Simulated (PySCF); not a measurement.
**C3H13FOSi3: density, localisation and related maps**

Input file:

```
{"job": {"kind": "nmr", "xc": "PBE0", "basis": "pcSseg-1"}, "charge": 0, "multiplicity": 1}
C     -2.944425     1.130657    -0.260570
O     -1.933868     0.175564     0.003820
C     -1.362496    -0.408672    -1.104663
F     -0.636734     0.553622    -1.815774
Si    -0.175596    -1.748241    -0.388400
Si     0.788808    -0.761290     1.468539
C      1.496963     0.963470     1.080449
Si     2.885214     1.028185    -0.217734
H     -3.760305     0.678867    -0.835556
H     -2.541692     1.981298    -0.818022
H     -3.315185     1.464998     0.705966
H     -2.121463    -0.755500    -1.823712
H     -1.067289    -2.891822    -0.142275
H      0.666331    -2.144540    -1.525592
H     -0.169745    -0.633693     2.580298
H      1.881718    -1.610961     1.976732
H      1.859325     1.412504     2.006363
H      0.680296     1.599650     0.737920
H      3.995523     0.171998     0.214916
H      3.376035     2.407336    -0.328914
H      2.389664     0.569354    -1.514263
```

Command:

```sh
OMP_NUM_THREADS=1 python probes_run.py task.json out
```

Geometry: GFN2-xTB.

The calculation used PySCF, PBE0/pcSseg-1, SCF density, gas phase, non-relativistic.

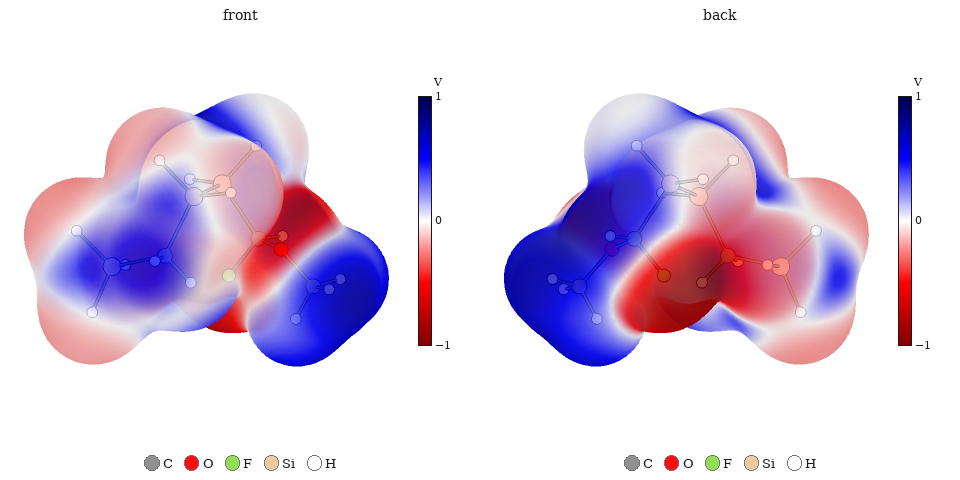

Figure 1. The electrostatic potential painted on the density surface at 0.001 e/bohr³, seen from the front and from behind; the colour scale runs from red (negative) to blue (positive).

Q: Which sites attract a positive test charge, and which a negative one?

A: A positive charge is drawn to the negative regions and a negative charge to the positive ones. The most negative region (about −1.0 V, or −23 kcal/mol for a unit charge) lies over F4, the most positive (about +0.8 V, or +18 kcal/mol for a unit charge) over the C, H and Si atoms.

Q: What dipole moment does the calculation give?

A: Its dipole moment is 1.97 D.

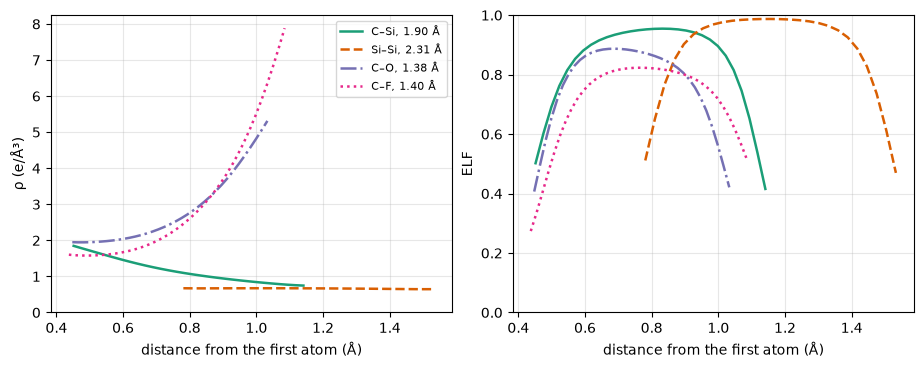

Figure 2. Total electron density and ELF along straight lines between neighbouring atoms. The curves leave out the atomic cores.

Q: What kind of bonding do the profiles show?

A: C–Si (1.90 Å): the density is about 0.89 e/Å³ at the midpoint; the ELF peaks at about 0.95 between the atoms (localised, covalent bonding).
Si–Si (2.31 Å): the density is about 0.67 e/Å³ at the midpoint; the ELF peaks at about 1 between the atoms, as expected for a covalent bond.
C–O (1.38 Å): the density is about 2.2 e/Å³ at the midpoint, with its minimum of 1.9 e/Å³ about 0.5 Å from C; the ELF peaks at about 0.90 between the atoms; a shared but strongly polarised pair.
C–F (1.40 Å): ρ at the midpoint is about 2 e/Å³, with its minimum of 1.6 e/Å³ about 0.5 Å from C; the ELF peaks at about 0.80 between the atoms: a shared but strongly polarised pair.

The PBE0/pcSseg-1 NMR shielding run behind this (21 atoms in its input) took 95 s of wall time on one thread of Arm Neoverse N1, with a peak memory of 1.1 GiB. The host was shared with other jobs, which can slow a run.
